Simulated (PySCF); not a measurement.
# C5H15OPSi (SMILES CCC(C)(C)O[SiH2]P): what the fields show

The calculation's input:

```
{"job": {"kind": "nmr", "xc": "PBE0", "basis": "pcSseg-1"}, "charge": 0, "multiplicity": 1}
C     -1.899915     0.552854     1.691721
C     -1.463892     1.073515     0.326941
C     -0.485592     0.133252    -0.402349
C     -1.089427    -1.252175    -0.625011
C     -0.089300     0.748108    -1.745271
O      0.654366     0.029335     0.423134
Si     2.042800    -0.763496     0.284762
P      2.940999    -0.301923     2.274285
H     -2.442834     1.327182     2.228444
H     -1.027925     0.274326     2.277857
H     -2.549396    -0.313175     1.593443
H     -0.957439     2.031804     0.459952
H     -2.336141     1.237321    -0.308252
H     -2.056551    -1.168466    -1.113017
H     -0.426048    -1.844606    -1.250420
H     -1.210552    -1.762548     0.325711
H     -0.968229     0.902617    -2.364798
H      0.599251     0.087204    -2.265460
H      0.402987     1.703766    -1.584137
H      2.845616    -0.313385    -0.863093
H      1.888360    -2.218264     0.148645
H      3.532501     0.886742     1.889497
H      4.091610    -1.023001     2.020530
```

Command:

```sh
OMP_NUM_THREADS=1 python probes_run.py task.json out
```

Geometry: GFN2-xTB.

Level of theory: PySCF, PBE0/pcSseg-1, SCF density, gas phase, non-relativistic.

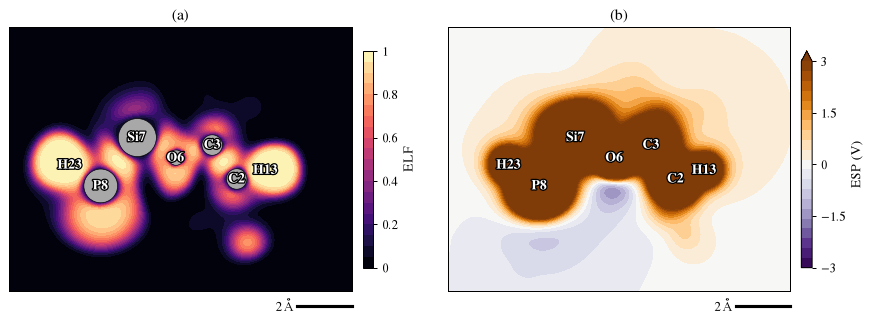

Figure 1. (a) electron localisation function; (b) electrostatic potential on the plane of atoms Si7, P8 and H23. Grey discs cover the atomic cores in the ELF map.

### What does the map show?

- Atoms in the plane: C, O, Si, P and H.
- C–O (1.41 Å): the ELF peaks at about 0.90 between the atoms; a shared but strongly polarised pair.
- C–C (1.54 Å): the ELF peaks at about 0.95 between the atoms, as expected for a shared electron pair.
- Si–O (1.60 Å): the ELF peaks at about 0.85 between the atoms; a short, strongly polar bond.
- Si–P (2.23 Å): the ELF peaks at about 0.95 between the atoms (a shared electron pair).
- C–H (1.09 Å): the ELF climbs to about 1 towards the hydrogen, as it does in any bond to H; an ordinary covalent bond to hydrogen.
- The ELF also peaks beside P8 and O6, away from the bonds: lone-pair regions.
- In this plane, outside the dense part of the molecule, the potential is most negative (−1.5 V) near O6.

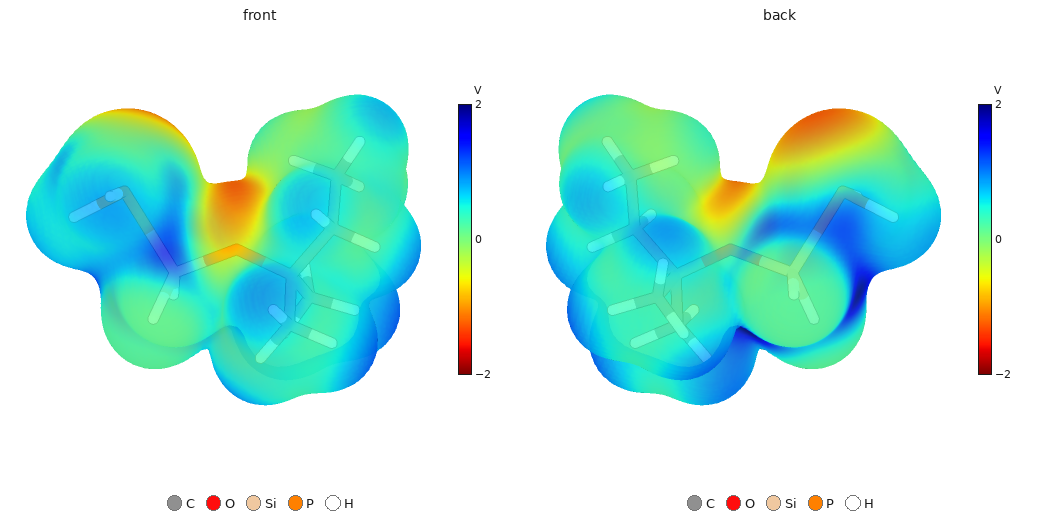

Figure 2. The electrostatic potential painted on the density surface at 0.004 e/bohr³, seen from the front and from behind; the colour scale runs from red (negative) to blue (positive).

### Which sites attract a positive test charge, and which a negative one?

A positive charge is drawn to the negative regions and a negative charge to the positive ones. The most negative region (about −1.2 V) lies over O6 and P8, the most positive (about +1.8 V) over Si7.

### What dipole moment does the calculation give?

Its dipole moment is 1.97 D.

Timing: the PBE0/pcSseg-1 NMR shielding run behind this (23 atoms in its input) took 63 s of wall time on one thread of Arm Neoverse V1, with a peak memory of 1.1 GiB. The host was shared with other jobs.
